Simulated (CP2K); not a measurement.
# NEXAFS of carbonyl fluoride from linear-response TDDFT, part 3 of 3

Where do the core excitations of carbonyl fluoride lie (C K and F K edges), and which settings decide that?

CP2K 2026.2; core excitations of carbonyl fluoride by linear-response TDDFT with core-valence separation.

So far. Step 9 (Another basis, C K edge): Against PBEh(45%) in aug-cc-pVTZ, the leading line moves by +0.06 eV, to 285.69 eV. The next line of C2 over the strength cut lies 4.18 eV higher, against 3.91. Step 10 (Another basis, F K edge): Against PBEh(45%) in aug-cc-pVTZ, the leading line moves by -0.35 eV, to 682.74 eV. The next line of F3 over the strength cut lies 0.56 eV higher, against 0.64.

## 11. Another basis, C K edge

Level of this step: core excitations by linear-response TDDFT with core-valence separation, all-electron GAPW, PBEh(45%) (CP2K).

Changed: basis from aug-cc-pVTZ to 6-311G**.

Input file run.inp:

```
&GLOBAL
  PROJECT mol
  RUN_TYPE ENERGY
  PRINT_LEVEL LOW
  PREFERRED_DIAG_LIBRARY SCALAPACK
&END GLOBAL
&FORCE_EVAL
  &DFT
    BASIS_SET_FILE_NAME EMSL_BASIS_SETS
    POTENTIAL_FILE_NAME POTENTIAL
    AUTO_BASIS RI_XAS MEDIUM
    CHARGE 0
    &MGRID
      CUTOFF 300
      REL_CUTOFF 50
      NGRIDS 5
    &END MGRID
    &QS
      METHOD GAPW
    &END QS
    &POISSON
      PERIODIC NONE
      PSOLVER WAVELET
    &END POISSON
    &SCF
      SCF_GUESS ATOMIC
      EPS_SCF 1.0E-07
      MAX_SCF 60
    &END SCF
    &XC
      &XC_FUNCTIONAL
        &HYB_GGA_XC_PBEH
          _BETA 0.45
        &END HYB_GGA_XC_PBEH
      &END XC_FUNCTIONAL
      &HF
        FRACTION 0.45
        &MEMORY
          MAX_MEMORY 3000
        &END MEMORY
      &END HF
    &END XC
    &XAS_TDP
      &DONOR_STATES
        DEFINE_EXCITED BY_INDEX
        ATOM_LIST 2
        STATE_TYPES 1s
        N_SEARCH 4
        LOCALIZE
      &END DONOR_STATES
      TAMM_DANCOFF T
      N_EXCITED 30
      GRID C 150 200
      &KERNEL
        RI_REGION 3
        &XC_FUNCTIONAL
          &HYB_GGA_XC_PBEH
            _BETA 0.45
          &END HYB_GGA_XC_PBEH
        &END XC_FUNCTIONAL
        &EXACT_EXCHANGE
          FRACTION 0.45
        &END EXACT_EXCHANGE
      &END KERNEL
    &END XAS_TDP
    &LOCALIZE
    &END LOCALIZE
  &END DFT
  &SUBSYS
    &CELL
      ABC 10 10 10
      PERIODIC NONE
    &END CELL
    &TOPOLOGY
      &CENTER_COORDINATES
      &END CENTER_COORDINATES
    &END TOPOLOGY
    &COORD
      O    -0.190915    1.256660   -0.198002
      C    -0.014126    0.097342   -0.015525
      F     1.046076   -0.618361   -0.422345
      F    -0.841036   -0.735641    0.635873
    &END COORD
    &KIND O
      BASIS_SET 6-311G**
      POTENTIAL ALL
    &END KIND
    &KIND C
      BASIS_SET 6-311G**
      POTENTIAL ALL
    &END KIND
    &KIND F
      BASIS_SET 6-311G**
      POTENTIAL ALL
    &END KIND
  &END SUBSYS
&END FORCE_EVAL
```

On the command line:

```sh
OMP_NUM_THREADS=2 cp2k.psmp -i run.inp -o run.out
```

Numbers of over 12 decimals in the logs are rounded to 6 here.

Log:

```text
 [... SCF ...]
 Total energy:                                              -312.790366
 [...]
  # Start of calculations for donor state of type 1s for atom   2 of kind C
    The following localized MO(s) have been associated with the donor state(s)
    based on the overlap with the components of a minimal STO basis:
                                             Spin   MO index     overlap(sum)
                                                1          4          1.00047
    The next best overlap for spin 1 is 0.00000 for MO with index    1
    Mulliken population analysis retricted to the associated MO(s) yields:
                                                  Spin  MO index     charge
                                                     1         4      1.001
    Calculations done:
    First singlet XAS excitation energy (eV):                285.642839
  !===========================================================================!
  !     End of TDDFPT driven X-rays absorption spectroscopy calculations      !
  !===========================================================================!
 ENERGY| Total FORCE_EVAL ( QS ) energy [hartree]           -312.790366
```

The job ended after 14 s (2 threads of Arm Neoverse V1, shared host; peak memory 0.87 GiB; 22 s of CPU time).

Against PBEh(45%) in aug-cc-pVTZ, the leading line moves by +0.01 eV, to 285.64 eV. The next line of C2 over the strength cut lies 4.32 eV higher, against 3.91.

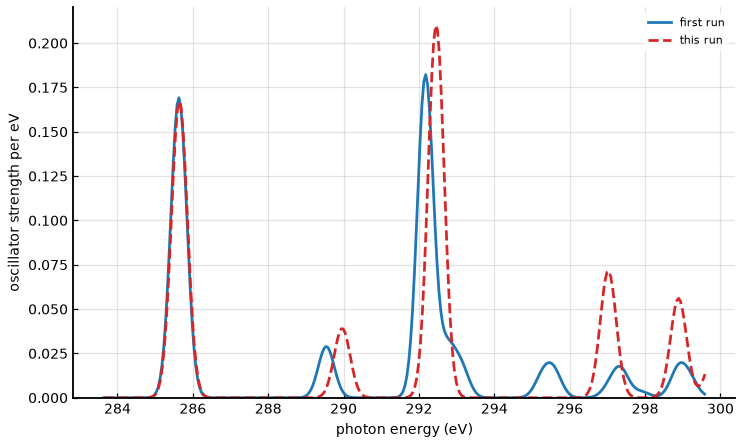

This run beside the first.

## 12. The C K edge level by level

```
           level  exact exchange (%)  C2 (eV)
       PBEh(45%)                  45   285.63
       BHandHLYP                  50   287.56
PBEh(45%) + GW2X                  45   292.04
```

Leading lines.

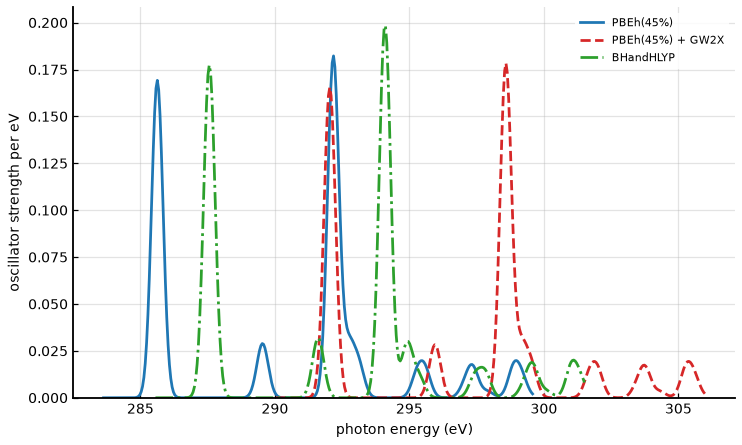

The spectrum at each level.

## 13. The F K edge level by level

```
           level  exact exchange (%)  F3 (eV)
            PBE0                  25   673.02
       PBEh(45%)                  45   683.09
PBEh(45%) + GW2X                  45   687.54
```

Leading lines.

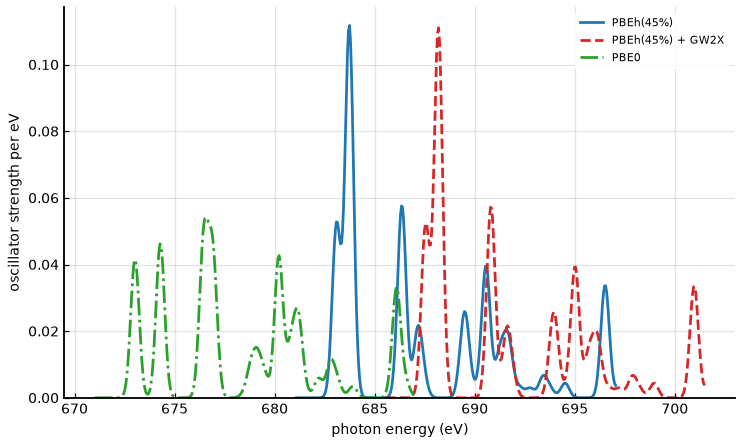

The spectrum at each level.

## 14. Results

| Quantity | Value |
| --- | --- |
| C 1s ionisation energy, PBEh(45%) + GW2X | C2 299.88 eV |
| F 1s ionisation energy, PBEh(45%) + GW2X | F3 692.17 eV |
| C K edge, leading lines, PBEh(45%) + GW2X | C2 292.04 eV |
| F K edge, leading lines, PBEh(45%) + GW2X | F3 687.54 eV |

In words: At the C K edge the leading line of C2 moves from 285.6 eV (PBEh(45%)) to 287.6 eV (BHandHLYP); with GW2X it lies at 292.0 eV (PBEh(45%)). At the F K edge the leading line of F3 moves from 673.0 eV (PBE0) to 683.1 eV (PBEh(45%)); with GW2X it lies at 687.5 eV (PBEh(45%)). Lines are vertical, at one geometry, with no vibrational structure. GW2X ionisation energies and lines can be off by 1 to 2 eV either way, and a good line position may hide errors that cancel. These values hold no scalar relativity, about 0.1 eV for C 1s. Rydberg lines, and the discretised continuum above threshold, depend on the basis and the box.

[Banner, clock and machine lines of the logs are left out without a mark of their own.]

[Logs are printed without paths, hosts, clocks, repeated set-up lines and the standing remarks that a program may print on its own settings, such as how far it seeks lower states.]

[Hosts, paths, dates, database ids (printed as entryN), source tags and the programs' standing remarks are cut or masked in the printed files.]
